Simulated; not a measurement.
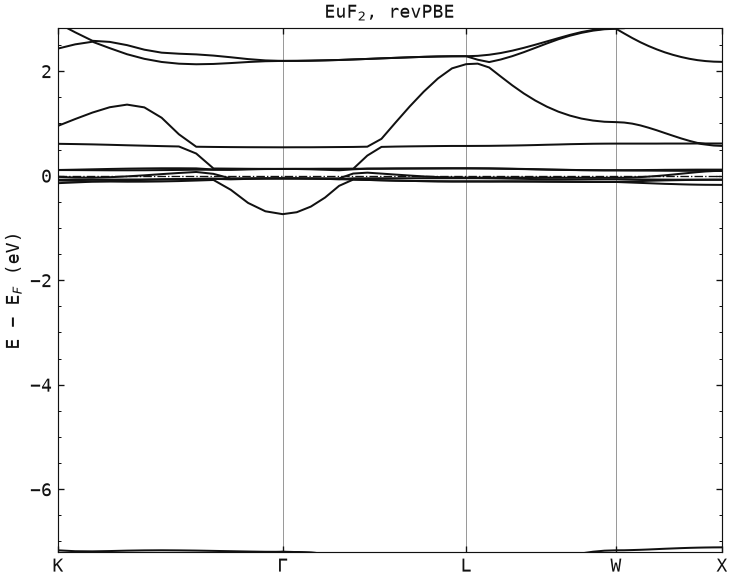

Band structure. Energies are counted from the Fermi level.

> What lattice type does the k path imply?

A face-centred cubic lattice: the path K–Γ–L–W–X runs through the special points of its Brillouin zone.

System: EuF₂, space group Fm-3m, 3 atoms in the cell.

DFT with revPBE, PAW plane waves, no spin polarisation, 5×5×5 k mesh, 420 eV cutoff, Fermi-Dirac smearing of 0.01 eV.

> Metal, semiconductor or insulator?

A metal: bands cross the Fermi level along this path.

> Which levels at Γ lie nearest to the Fermi level?

At Γ the nearest levels lie 0.05 eV below and 0.13 eV above the Fermi level.

> Are there flat bands near the Fermi level?

5 bands within 1.5 eV of the Fermi level are narrower than 0.3 eV along the path; they lie between −0.1 and 0.1 eV and signal localised states.

The open f shell carries no moment in this run, so this isn't likely the ground state. The structure was built from a prototype or by substitution, so it need not be a known phase. Spin-orbit coupling is left out, which matters for Eu.

Timing: the run behind this (3 atoms in its input) took 15 s (wall time) on one thread (processor not recorded). The program was a development build.
